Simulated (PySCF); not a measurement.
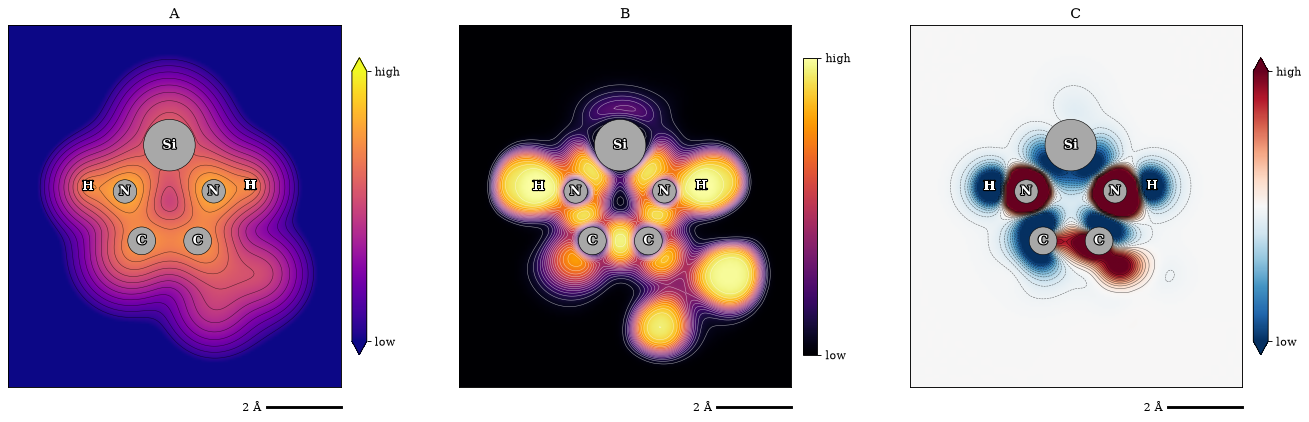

C3H9FN2Si (charge +1, doublet): 3 fields on the plane of atoms Si5, N4 and H14, with unlabelled colour scales. Grey discs cover the atomic cores.

Geometry: GFN2-xTB.

All numbers below come from UKS B3LYP, pcH-1 on C F H N Si, non-relativistic, mean-field spin-orbit, GIAO in PySCF.

**Match the panels to the quantities (electron density, electron localisation function and spin density).**

Panel A: electron density. Panel B: electron localisation function. Panel C: spin density (confined to the atoms that carry the unpaired spin). From the grid: C–N (1.41 Å): the density is about 2 e/Å³ at the midpoint; the ELF peaks at about 0.90 between the atoms: localised, covalent bonding. C–C (1.53 Å): the density is about 1.7 e/Å³ at the midpoint; the ELF peaks at about 0.95 between the atoms; localised, covalent bonding.

Time and hardware: the PySCF run behind this (16 atoms in its input) took 96 s (wall time) on one thread of Arm Neoverse V1, with a peak memory of 1 GiB. The host was shared with other jobs, which can slow a run.
